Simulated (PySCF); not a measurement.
# C5H5BS: core binding energies at several levels of theory

Aim: compute the core binding energies of C5H5BS (`C#CB(C#C)SC`) at several levels, and see how far they spread and what each costs.

Programs: PySCF 2.14.0, with density-fitted response routines of our own. Each step states its level of theory. These are calculated values for one molecule in the gas phase, unless marked as measured. Atoms count from 0, in the outputs and in this text.

## Step 1: The molecule as given

12 atoms, charge 0, multiplicity 1; geometry from: GFN2-xTB. The atoms were then displaced at random by about 0.01 Å, so the start is not that level's minimum.

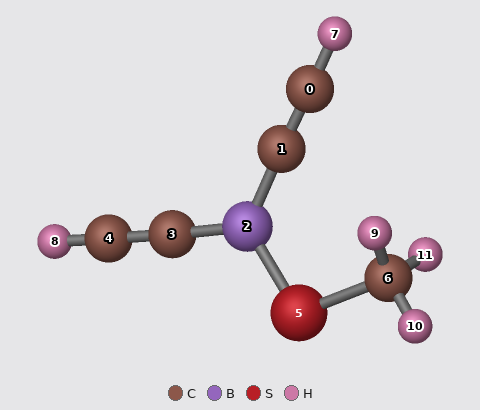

The starting geometry (carbon brown, boron purple, sulfur red, hydrogen pink), atoms numbered.

## Step 2: Optimising the geometry at PBE0-D3(BJ)/def2-SVP

Job settings and geometry (Å):

```
{"job": {"xc": "PBE0", "basis": "def2-SVP", "d3": "d3bj", "grid": 1, "shake": 0.01, "kind": "geom"}, "charge": 0, "multiplicity": 1}
C     -0.595820     1.885050     1.178100
C     -0.606130     0.866420     0.563190
B     -0.555170    -0.435340    -0.197920
C     -1.759590    -1.201740    -0.502790
C     -2.805810    -1.819090    -0.755620
S      1.026110    -1.099980    -0.724710
C      2.244370     0.147600    -0.163840
H     -0.633690     2.823270     1.699810
H     -3.685090    -2.340050    -0.941590
H      2.028740     0.420790     0.875760
H      3.211070    -0.299980    -0.242090
H      2.170710     1.024770    -0.797320
```

Started as:

```bash
> OMP_NUM_THREADS=1 python probes_run.py task.json out
```

One launch serves the whole session: the jobs run in the order shown.

What it wrote:

```text
step   0  E = -615.79726631  max force = 0.069960
step   1  E = -615.80399575  max force = 0.005692
step   2  E = -615.80424272  max force = 0.004231
step   3  E = -615.80443496  max force = 0.003408
step   4  E = -615.80453825  max force = 0.001827
step   5  E = -615.80455581  max force = 0.000451
step   6  E = -615.80456386  max force = 0.000398
optimisation converged
```

Run time: 41 s. Hardware: 1 thread of Arm Neoverse V2, shared host; peak memory 0.51 GiB.

Step by step:

```csv
step,energy from step 0 (eV),largest force component (eV/Å)
0,0.0000,3.5975
1,-0.1831,0.2927
2,-0.1898,0.2176
3,-0.1951,0.1752
4,-0.1979,0.0939
5,-0.1984,0.0232
6,-0.1986,0.0205
```

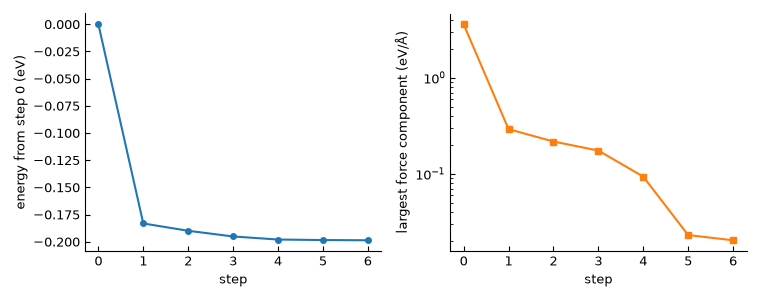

Energy and force, step by step.

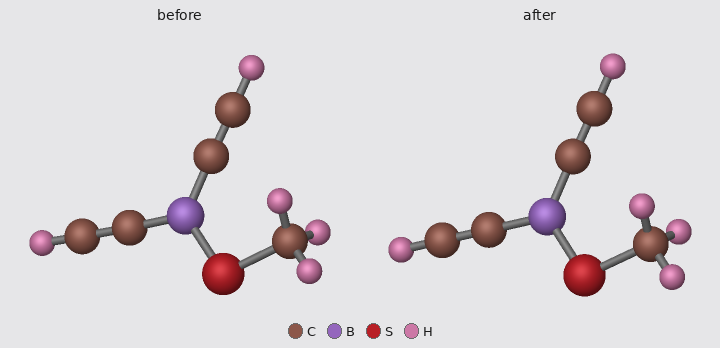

Before and after, at one scale.

Distances of close pairs at the start and the end, largest changes first:

```csv
bond,before (Å),after (Å),change (Å)
B2–C3,1.460,1.523,+0.063
C4–H8,1.039,1.075,+0.037
C6–H10,1.068,1.098,+0.030
C0–C1,1.190,1.218,+0.029
C3–C4,1.241,1.218,-0.023
S5–C6,1.832,1.813,-0.019
C6–H11,1.085,1.098,+0.013
C1–B2,1.509,1.522,+0.013
```

The end geometry stands in the next job.

```csv
at the end point,value
point group (found at 0.08 Å tolerance),C1
"rotational constants (GHz, main isotopes)","2.643, 1.751, 1.060"
dipole moment (D),1.58
```

## Step 3: Core holes by ΔSCF: SCAN, X2C

Job settings and geometry (Å):

```
{"job": {"kind": "xps"}, "charge": 0, "multiplicity": 1}
C     -0.647663     1.969007     1.181763
C     -0.615482     0.908596     0.582466
B     -0.544721    -0.412337    -0.170521
C     -1.789980    -1.228171    -0.490892
C     -2.788429    -1.876160    -0.748407
S      1.017966    -1.081142    -0.719692
C      2.248058     0.133123    -0.172868
H     -0.691192     2.903610     1.711770
H     -3.667005    -2.452111    -0.978721
H      2.129902     0.351087     0.896157
H      3.236913    -0.307921    -0.353474
H      2.151675     1.064083    -0.746822
```

With the program's defaults for keys left out, this is: delta-SCF UKS SCAN, pcX-2 on the ionised atom, pcseg-1 elsewhere, spin-free X2C.

What it wrote:

```text
ground state, core basis on atom 0 (C), 158 functions
  cycle   1  E = -617.32918791  |g| = 5.24e-01
  cycle   2  E = -617.23907974  |g| = 7.49e-01
  cycle   3  E = -617.36489606  |g| = 3.95e-01
  cycle   4  E = -617.40715415  |g| = 4.20e-02
  cycle   5  E = -617.40747946  |g| = 2.68e-02
  cycle   6  E = -617.40771256  |g| = 6.44e-03
  cycle   7  E = -617.40772351  |g| = 2.95e-03
  cycle   8  E = -617.40772436  |g| = 1.10e-03
  cycle   9  E = -617.40772576  |g| = 3.31e-04
  E(ground) = -617.43178627 Eh
hole in C 1s of atom 0
  cycle   1  E = -606.14411880  |g| = 1.50e+00
  cycle   2  E = -601.78360692  |g| = 2.61e+00
  cycle   3  E = -605.77022578  |g| = 1.17e+00
  cycle   4  E = -606.64062450  |g| = 4.31e-01
  cycle   5  E = -606.53763761  |g| = 6.01e-01
  cycle   6  E = -606.71908387  |g| = 1.64e-01
  cycle   7  E = -606.73331939  |g| = 4.89e-02
  cycle   8  E = -606.73389500  |g| = 4.10e-02
  cycle   9  E = -606.73534209  |g| = 1.28e-02
  cycle  10  E = -606.73556255  |g| = 8.82e-03
  cycle  11  E = -606.73565446  |g| = 4.98e-03
  cycle  12  E = -606.73571033  |g| = 2.23e-03
  cycle  13  E = -606.73571731  |g| = 1.47e-03
  cycle  14  E = -606.73571938  |g| = 6.34e-04
  cycle  15  E = -606.73571941  |g| = 2.04e-04
  E(ion) = -606.75887692 Eh   <S^2> = 0.8498   hole on atom = 1.000   binding energy = 290.425 eV
ground state, core basis on atom 1 (C), 158 functions
  cycle   1  E = -617.40745678  |g| = 6.64e-02
  cycle   2  E = -617.40486442  |g| = 1.04e-01
  cycle   3  E = -617.40714720  |g| = 4.88e-02
  cycle   4  E = -617.40768585  |g| = 2.05e-02
  cycle   5  E = -617.40780209  |g| = 3.59e-03
  cycle   6  E = -617.40780772  |g| = 5.83e-04
  cycle   7  E = -617.40780765  |g| = 2.29e-04
  E(ground) = -617.43207904 Eh
hole in C 1s of atom 1
  cycle   1  E = -606.15987535  |g| = 1.51e+00
  cycle   2  E = -600.94287914  |g| = 2.78e+00
  cycle   3  E = -605.02728085  |g| = 1.54e+00
  cycle   4  E = -606.69781353  |g| = 2.28e-01
  cycle   5  E = -606.70228171  |g| = 2.32e-01
  cycle   6  E = -606.72497244  |g| = 1.20e-01
  cycle   7  E = -606.73400199  |g| = 5.68e-02
  cycle   8  E = -606.73597117  |g| = 3.07e-02
  cycle   9  E = -606.73655022  |g| = 1.24e-02
  cycle  10  E = -606.73679555  |g| = 1.01e-02
  cycle  11  E = -606.73695887  |g| = 6.14e-03
  cycle  12  E = -606.73702183  |g| = 3.66e-03
  cycle  13  E = -606.73703296  |g| = 1.60e-03
  cycle  14  E = -606.73703514  |g| = 9.40e-04
  cycle  15  E = -606.73703571  |g| = 3.12e-04
  E(ion) = -606.75995290 Eh   <S^2> = 0.8732   hole on atom = 1.000   binding energy = 290.403 eV
ground state, core basis on atom 2 (B), 158 functions
  cycle   1  E = -617.39727503  |g| = 6.08e-02
  cycle   2  E = -617.39351504  |g| = 1.23e-01
  cycle   3  E = -617.39742016  |g| = 3.86e-02
  cycle   4  E = -617.39772567  |g| = 1.78e-02
  cycle   5  E = -617.39781837  |g| = 5.04e-03
  cycle   6  E = -617.39782595  |g| = 1.14e-03
  cycle   7  E = -617.39782701  |g| = 3.40e-04
  E(ground) = -617.42314994 Eh
hole in B 1s of atom 2
  cycle   1  E = -609.74976618  |g| = 1.19e+00
  cycle   2  E = -607.95985675  |g| = 2.12e+00
  cycle   3  E = -609.89592789  |g| = 7.16e-01
  cycle   4  E = -610.06796717  |g| = 4.58e-01
  cycle   5  E = -610.13820541  |g| = 2.48e-01
  cycle   6  E = -610.17492219  |g| = 1.08e-01
  cycle   7  E = -610.18376462  |g| = 2.12e-02
  cycle   8  E = -610.18416525  |g| = 1.32e-02
  cycle   9  E = -610.18425946  |g| = 1.19e-02
  cycle  10  E = -610.18437997  |g| = 6.11e-03
  cycle  11  E = -610.18443981  |g| = 4.33e-03
  cycle  12  E = -610.18448572  |g| = 2.97e-03
  cycle  13  E = -610.18451787  |g| = 2.35e-03
  cycle  14  E = -610.18453598  |g| = 1.99e-03
  cycle  15  E = -610.18456568  |g| = 1.26e-03
  cycle  16  E = -610.18456969  |g| = 1.29e-03
  cycle  17  E = -610.18457134  |g| = 4.52e-04
  E(ion) = -610.21192164 Eh   <S^2> = 0.8608   hole on atom = 1.000   binding energy = 196.228 eV
ground state, core basis on atom 5 (S), 169 functions
  cycle   1  E = -617.55263874  |g| = 4.05e-01
  cycle   2  E = -617.55238197  |g| = 4.47e-02
  cycle   3  E = -617.55016826  |g| = 9.65e-02
  cycle   4  E = -617.55276165  |g| = 2.68e-02
  cycle   5  E = -617.55293431  |g| = 9.16e-03
  cycle   6  E = -617.55295561  |g| = 2.02e-03
  cycle   7  E = -617.55295590  |g| = 5.51e-04
  cycle   8  E = -617.55295714  |g| = 2.23e-04
  E(ground) = -617.56235376 Eh
hole in S 1s of atom 5
  cycle   1  E = -525.30350701  |g| = 5.08e+00
  cycle   2  E = -523.25490206  |g| = 2.81e+00
  cycle   3  E = -508.67821957  |g| = 3.77e+00
  cycle   4  E = -526.37584402  |g| = 5.21e-01
  cycle   5  E = -526.04184750  |g| = 9.20e-01
  cycle   6  E = -526.51060184  |g| = 2.25e-01
  cycle   7  E = -526.53473529  |g| = 5.61e-02
  cycle   8  E = -526.53611591  |g| = 2.01e-02
  cycle   9  E = -526.53627463  |g| = 1.03e-02
  cycle  10  E = -526.53630679  |g| = 6.46e-03
  cycle  11  E = -526.53633044  |g| = 1.96e-03
  cycle  12  E = -526.53633263  |g| = 6.12e-04
  cycle  13  E = -526.53633262  |g| = 2.18e-04
  E(ion) = -526.53690825 Eh   <S^2> = 0.7515   hole on atom = 1.000   binding energy = 2476.929 eV
hole in S 2p of atom 5
  cycle   1  E = -610.85679835  |g| = 1.53e+00
  cycle   2  E = -608.70115697  |g| = 2.06e+00
  cycle   3  E = -610.43386588  |g| = 1.13e+00
  cycle   4  E = -611.25749422  |g| = 3.41e-01
  cycle   5  E = -611.19092626  |g| = 4.72e-01
  cycle   6  E = -611.30741945  |g| = 1.10e-01
  cycle   7  E = -611.31429128  |g| = 2.50e-02
  cycle   8  E = -611.31460847  |g| = 6.76e-03
  cycle   9  E = -611.31463072  |g| = 2.95e-03
  cycle  10  E = -611.31463428  |g| = 1.67e-03
  cycle  11  E = -611.31463586  |g| = 1.23e-03
  cycle  12  E = -611.31463651  |g| = 5.80e-04
  cycle  13  E = -611.31463591  |g| = 2.19e-04
  E(ion) = -611.33021133 Eh   <S^2> = 0.7548   hole on atom = 1.001   binding energy = 169.585 eV
  2p3/2 = 169.044 eV   2p1/2 = 170.279 eV
ground state, core basis on atom 6 (C), 158 functions
  cycle   1  E = -617.40380495  |g| = 6.53e-02
  cycle   2  E = -617.40287315  |g| = 6.30e-02
  cycle   3  E = -617.40378166  |g| = 3.30e-02
  cycle   4  E = -617.40409104  |g| = 1.57e-02
  cycle   5  E = -617.40415656  |g| = 3.74e-03
  cycle   6  E = -617.40415983  |g| = 5.06e-04
  cycle   7  E = -617.40415985  |g| = 2.37e-04
  E(ground) = -617.42740563 Eh
hole in C 1s of atom 6
  cycle   1  E = -606.12036169  |g| = 1.50e+00
  cycle   2  E = -603.69484354  |g| = 2.33e+00
  cycle   3  E = -605.60180890  |g| = 1.17e+00
  cycle   4  E = -606.61068697  |g| = 3.86e-01
  cycle   5  E = -606.59905714  |g| = 4.18e-01
  cycle   6  E = -606.67363790  |g| = 2.03e-01
  cycle   7  E = -606.69592513  |g| = 3.08e-02
  cycle   8  E = -606.69631469  |g| = 1.82e-02
  cycle   9  E = -606.69643311  |g| = 1.04e-02
  cycle  10  E = -606.69650410  |g| = 3.19e-03
  cycle  11  E = -606.69651156  |g| = 1.22e-03
  cycle  12  E = -606.69651311  |g| = 4.52e-04
  E(ion) = -606.72078342 Eh   <S^2> = 0.7737   hole on atom = 1.000   binding energy = 291.342 eV
```

Wall time 44 s (1 thread of Arm Neoverse V2, shared host); peak memory 0.57 GiB.

The holes in one table. −ε is the ground-state orbital energy:

```csv
hole,stands for,environment,ΔSCF (eV; 2p as the shell's mean),−ε (eV),⟨S²⟩
C1s on C0,"C0, C4",terminal alkyne carbon,290.42,274.1,0.850
C1s on C1,"C1, C3",alkyne carbon,290.40 (doubtful),273.7,0.873
B1s on B2,B2,"boron bonded to 2 C, S",196.23 (doubtful),181.2,0.861
S1s on S5,S5,"sulfur bonded to C, B",2476.93,2415.3,0.751
S2p on S5,S5,"sulfur bonded to C, B",169.46,158.4,0.755
C1s on C6,C6,methyl carbon bonded to S,291.34,274.7,0.774
```

Each hole run stands for the others of its class of like atoms.

Doubtful: the ion did not converge, its hole moved, or its ⟨S²⟩ is well above 0.75. Rows just under that mark are hardly safer.

With the spin-orbit splitting: S5 2p3/2 169.04, 2p1/2 170.28 eV. The table gives each 2p level as the mean over the whole 2p shell (two parts 2p3/2, one part 2p1/2), which differs a little from the single hole in the log.

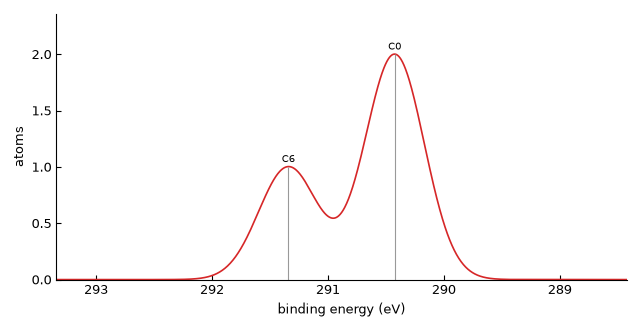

The C1s photoelectron lines, weighted by the number of atoms. Only 3 of the 5 C atoms are covered by sound results. Lines are broadened to a width of 0.60 eV (Gaussian).

## Step 4: Core holes by ΔSCF: B3LYP, X2C

Same as in step 3 but for these lines:

```diff
@@ -1,2 +1,2 @@
-{"job": {"kind": "xps"}, "charge": 0, "multiplicity": 1}
+{"job": {"kind": "xps", "xc": "B3LYP"}, "charge": 0, "multiplicity": 1}
 C     -0.647663     1.969007     1.181763
```

Level: delta-SCF UKS B3LYP, pcX-2 on the ionised atom, pcseg-1 elsewhere, spin-free X2C.

What it wrote:

```text
ground state, core basis on atom 0 (C), 158 functions
  cycle   1  E = -617.49155171  |g| = 4.26e-01
  cycle   2  E = -617.46411534  |g| = 5.26e-01
  cycle   3  E = -617.52682321  |g| = 2.50e-01
  cycle   4  E = -617.54266488  |g| = 3.16e-02
  cycle   5  E = -617.54289038  |g| = 1.42e-02
  cycle   6  E = -617.54295104  |g| = 5.08e-03
  cycle   7  E = -617.54295687  |g| = 1.82e-03
  cycle   8  E = -617.54295709  |g| = 4.55e-04
  E(ground) = -617.54282621 Eh
hole in C 1s of atom 0
  cycle   1  E = -606.28253878  |g| = 1.51e+00
  cycle   2  E = -602.49006000  |g| = 2.62e+00
  cycle   3  E = -606.42601724  |g| = 8.08e-01
  cycle   4  E = -606.64732155  |g| = 6.68e-01
  cycle   5  E = -606.82331770  |g| = 2.73e-01
  cycle   6  E = -606.85427076  |g| = 1.24e-01
  cycle   7  E = -606.86203062  |g| = 2.52e-02
  cycle   8  E = -606.86233304  |g| = 1.41e-02
  cycle   9  E = -606.86247417  |g| = 6.92e-03
  cycle  10  E = -606.86252328  |g| = 3.30e-03
  cycle  11  E = -606.86254064  |g| = 1.93e-03
  cycle  12  E = -606.86255099  |g| = 9.58e-04
  cycle  13  E = -606.86255317  |g| = 3.15e-04
  E(ion) = -606.86244784 Eh   <S^2> = 0.7866   hole on atom = 1.000   binding energy = 290.628 eV
ground state, core basis on atom 1 (C), 158 functions
  cycle   1  E = -617.54281765  |g| = 4.50e-02
  cycle   2  E = -617.54236122  |g| = 4.67e-02
  cycle   3  E = -617.54258509  |g| = 3.58e-02
  cycle   4  E = -617.54290467  |g| = 7.36e-03
  cycle   5  E = -617.54291982  |g| = 1.76e-03
  cycle   6  E = -617.54292010  |g| = 1.59e-04
  E(ground) = -617.54286706 Eh
hole in C 1s of atom 1
  cycle   1  E = -606.29908987  |g| = 1.52e+00
  cycle   2  E = -603.84956890  |g| = 2.44e+00
  cycle   3  E = -606.56242841  |g| = 6.36e-01
  cycle   4  E = -606.64378573  |g| = 6.40e-01
  cycle   5  E = -606.85056430  |g| = 1.55e-01
  cycle   6  E = -606.86101061  |g| = 7.43e-02
  cycle   7  E = -606.86368541  |g| = 4.46e-02
  cycle   8  E = -606.86478905  |g| = 1.13e-02
  cycle   9  E = -606.86489154  |g| = 5.53e-03
  cycle  10  E = -606.86494256  |g| = 3.57e-03
  cycle  11  E = -606.86498482  |g| = 1.85e-03
  cycle  12  E = -606.86499421  |g| = 6.91e-04
  cycle  13  E = -606.86499530  |g| = 3.13e-04
  E(ion) = -606.86493036 Eh   <S^2> = 0.7876   hole on atom = 1.000   binding energy = 290.561 eV
ground state, core basis on atom 2 (B), 158 functions
  cycle   1  E = -617.53414467  |g| = 3.56e-02
  cycle   2  E = -617.53399988  |g| = 2.88e-02
  cycle   3  E = -617.53405846  |g| = 2.58e-02
  cycle   4  E = -617.53422054  |g| = 8.57e-03
  cycle   5  E = -617.53423998  |g| = 1.89e-03
  cycle   6  E = -617.53424026  |g| = 3.10e-04
  E(ground) = -617.53430671 Eh
hole in B 1s of atom 2
  cycle   1  E = -609.87035765  |g| = 1.19e+00
  cycle   2  E = -608.50062248  |g| = 1.94e+00
  cycle   3  E = -610.12129086  |g| = 5.94e-01
  cycle   4  E = -610.24101243  |g| = 3.72e-01
  cycle   5  E = -610.30108907  |g| = 1.33e-01
  cycle   6  E = -610.31032326  |g| = 5.08e-02
  cycle   7  E = -610.31213320  |g| = 1.03e-02
  cycle   8  E = -610.31222479  |g| = 3.41e-03
  cycle   9  E = -610.31224779  |g| = 2.80e-03
  cycle  10  E = -610.31226157  |g| = 1.79e-03
  cycle  11  E = -610.31227413  |g| = 1.28e-03
  cycle  12  E = -610.31228067  |g| = 5.04e-04
  cycle  13  E = -610.31228087  |g| = 2.89e-04
  E(ion) = -610.31232659 Eh   <S^2> = 0.7829   hole on atom = 1.000   binding energy = 196.520 eV
ground state, core basis on atom 5 (S), 169 functions
  cycle   1  E = -617.67563441  |g| = 2.23e-01
  cycle   2  E = -617.67570566  |g| = 4.01e-02
  cycle   3  E = -617.67557033  |g| = 3.58e-02
  cycle   4  E = -617.67577079  |g| = 1.99e-02
  cycle   5  E = -617.67587162  |g| = 4.71e-03
  cycle   6  E = -617.67587680  |g| = 7.02e-04
  cycle   7  E = -617.67587717  |g| = 2.41e-04
  E(ground) = -617.67587456 Eh
hole in S 1s of atom 5
  cycle   1  E = -525.50875619  |g| = 5.14e+00
  cycle   2  E = -524.53210279  |g| = 2.64e+00
  cycle   3  E = -519.93754543  |g| = 2.85e+00
  cycle   4  E = -526.67872116  |g| = 2.61e-01
  cycle   5  E = -526.63271594  |g| = 3.78e-01
  cycle   6  E = -526.72289138  |g| = 1.00e-01
  cycle   7  E = -526.72683665  |g| = 5.21e-02
  cycle   8  E = -526.72825652  |g| = 8.01e-03
  cycle   9  E = -526.72828829  |g| = 3.67e-03
  cycle  10  E = -526.72829120  |g| = 2.97e-03
  cycle  11  E = -526.72829505  |g| = 6.99e-04
  cycle  12  E = -526.72829579  |g| = 1.67e-04
  E(ion) = -526.72823704 Eh   <S^2> = 0.7515   hole on atom = 1.000   binding energy = 2474.811 eV
hole in S 2p of atom 5
  cycle   1  E = -611.00894468  |g| = 1.52e+00
  cycle   2  E = -610.44566995  |g| = 1.56e+00
  cycle   3  E = -611.23886271  |g| = 5.95e-01
  cycle   4  E = -611.37269057  |g| = 3.89e-01
  cycle   5  E = -611.44231570  |g| = 1.39e-01
  cycle   6  E = -611.45255531  |g| = 2.04e-02
  cycle   7  E = -611.45275566  |g| = 7.15e-03
  cycle   8  E = -611.45277205  |g| = 5.00e-03
  cycle   9  E = -611.45278586  |g| = 1.21e-03
  cycle  10  E = -611.45278612  |g| = 3.14e-04
  E(ion) = -611.45275934 Eh   <S^2> = 0.7528   hole on atom = 1.001   binding energy = 169.340 eV
  2p3/2 = 168.843 eV   2p1/2 = 170.066 eV
ground state, core basis on atom 6 (C), 158 functions
  cycle   1  E = -617.53944805  |g| = 4.23e-02
  cycle   2  E = -617.53941028  |g| = 1.78e-02
  cycle   3  E = -617.53941636  |g| = 1.68e-02
  cycle   4  E = -617.53949928  |g| = 2.72e-03
  cycle   5  E = -617.53950371  |g| = 9.68e-04
  cycle   6  E = -617.53950296  |g| = 1.63e-04
  E(ground) = -617.53938813 Eh
hole in C 1s of atom 6
  cycle   1  E = -606.26347084  |g| = 1.51e+00
  cycle   2  E = -604.73980238  |g| = 2.17e+00
  cycle   3  E = -606.60644813  |g| = 5.69e-01
  cycle   4  E = -606.74192875  |g| = 3.77e-01
  cycle   5  E = -606.80041175  |g| = 2.39e-01
  cycle   6  E = -606.82907252  |g| = 6.56e-02
  cycle   7  E = -606.83119352  |g| = 1.79e-02
  cycle   8  E = -606.83131897  |g| = 1.02e-02
  cycle   9  E = -606.83137487  |g| = 1.70e-03
  cycle  10  E = -606.83137827  |g| = 6.66e-04
  cycle  11  E = -606.83137759  |g| = 3.45e-04
  E(ion) = -606.83127409 Eh   <S^2> = 0.7620   hole on atom = 1.000   binding energy = 291.383 eV
```

Run time: 54 s. Hardware: 1 thread of Arm Neoverse V2, shared host; peak memory 0.63 GiB.

Binding energies by hole, beside the orbital energy of the ground state; the difference holds orbital relaxation and, for a density functional, its self-interaction error:

```csv
hole,stands for,environment,ΔSCF (eV; 2p as the shell's mean),−ε (eV),⟨S²⟩
C1s on C0,"C0, C4",terminal alkyne carbon,290.63,277.5,0.787
C1s on C1,"C1, C3",alkyne carbon,290.56,277.0,0.788
B1s on B2,B2,"boron bonded to 2 C, S",196.52,184.8,0.783
S1s on S5,S5,"sulfur bonded to C, B",2474.81,2425.4,0.752
S2p on S5,S5,"sulfur bonded to C, B",169.25,160.6,0.753
C1s on C6,C6,methyl carbon bonded to S,291.38,277.9,0.762
```

Each hole run stands for the others of its class of like atoms.

With the spin-orbit splitting: S5 2p3/2 168.84, 2p1/2 170.07 eV. The table gives each 2p level as the mean over the whole 2p shell (two parts 2p3/2, one part 2p1/2), which differs a little from the single hole in the log.

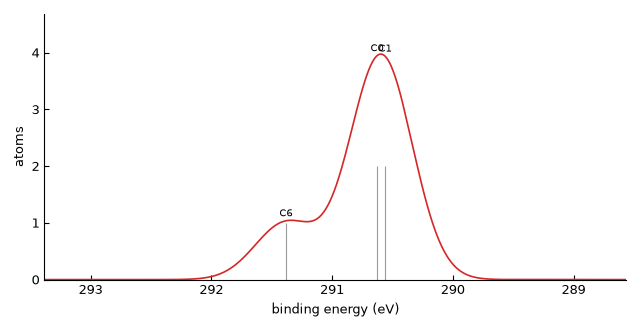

The C1s photoelectron lines, weighted by the number of atoms. Lines are broadened to a width of 0.60 eV (Gaussian).

[end of part 1 of 4]
